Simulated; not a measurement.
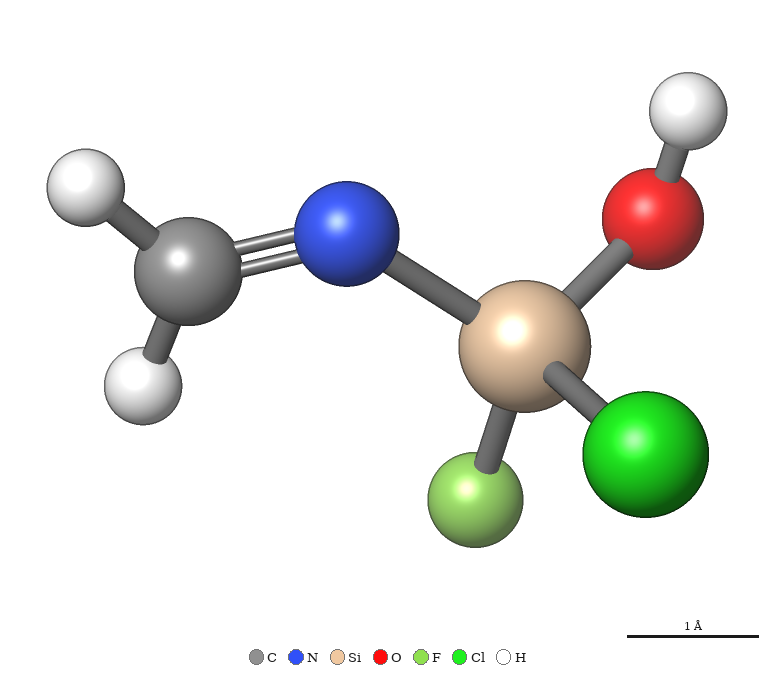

Starting geometry of the run.

Input file:

```yaml
crystal:
  periodic: [false, false, false]
  atoms:
    - {symbol: C, position_ang: [0.959344, -1.480449, -0.330705]}
    - {symbol: N, position_ang: [0.720967, -0.422370, 0.307330]}
    - {symbol: Si, position_ang: [-0.449110, 0.767977, -0.075502]}
    - {symbol: O, position_ang: [-1.431196, 1.031079, 1.180752]}
    - {symbol: F, position_ang: [-1.398164, 0.352511, -1.273387]}
    - {symbol: Cl, position_ang: [0.552725, 2.444425, -0.633582]}
    - {symbol: H, position_ang: [1.729917, -2.173276, 0.024718]}
    - {symbol: H, position_ang: [0.436752, -1.776933, -1.250601]}
    - {symbol: H, position_ang: [-1.032735, 1.210636, 2.033677]}
basis:
  gaussian: {orbitals: "6-31G*"}
hamiltonian: {xc: {name: revPBE}}
md: {timestep: 2 fs, n_steps: 20, ensemble: nvt_langevin, temperature: 500, initial_velocities: maxwell_boltzmann, friction: 0.01, seed: 681}
```

It was started with:

```sh
dft run in.yaml --threads 4 --pin off --events-out ev --progress --plain --max-ram 10444MiB
```

What the program printed (its end):

```
mean field -27736.40028062 eV, -1019.2939099055 hartree, gradient 2.0e-5 eV, S^2 0.000000; 1 other end points of the search recorded, 0 dependent functions left out
the calculation of the forces begins
reference -27736.40032222 eV, -1019.2939114341 hartree; 32, 32 occupied and 72, 72 virtual orbitals, 1167 factors
md step    20: t =    40.00 fs  T =   392.7 K  F+E_penalty+E_count = -27736.40028062 eV  E_kin = 0.456829 eV  (31 SCF iters)
Total energy: -27736.40032222 eV, -1019.2939114341 hartree
Atom 0 at     0.982531    -1.517738    -0.244668 Å, force     0.222591    -2.167836    -1.666656 eV/Å
Atom 1 at     0.800889    -0.390643     0.260371 Å, force    -1.116276     1.667068     1.323091 eV/Å
Atom 2 at    -0.521668     0.694966    -0.028135 Å, force     1.131316     1.713679     0.059224 eV/Å
Atom 3 at    -1.382325     1.021218     1.363001 Å, force     0.562246    -1.227961    -0.386228 eV/Å
Atom 4 at    -1.433796     0.357607    -1.304103 Å, force    -0.595906    -0.432660    -0.294988 eV/Å
Atom 5 at     0.481494     2.477739    -0.617334 Å, force    -0.351680    -0.372091     0.185384 eV/Å
Atom 6 at     1.827057    -2.101006     0.131287 Å, force     0.401699    -0.425880    -0.009478 eV/Å
Atom 7 at     0.426426    -2.012992    -1.115440 Å, force     0.149489     0.471320     0.778525 eV/Å
Atom 8 at    -1.810533     1.880079     1.332854 Å, force    -0.403480     0.774362     0.011125 eV/Å
Dipole moment:    -0.192674    -0.376660     0.015535 e Å
```

The run converged.

The calculation behind this (9 atoms in its input) took 22 s on 4 threads of Arm Neoverse V2. The host was shared, and the program was a development build.
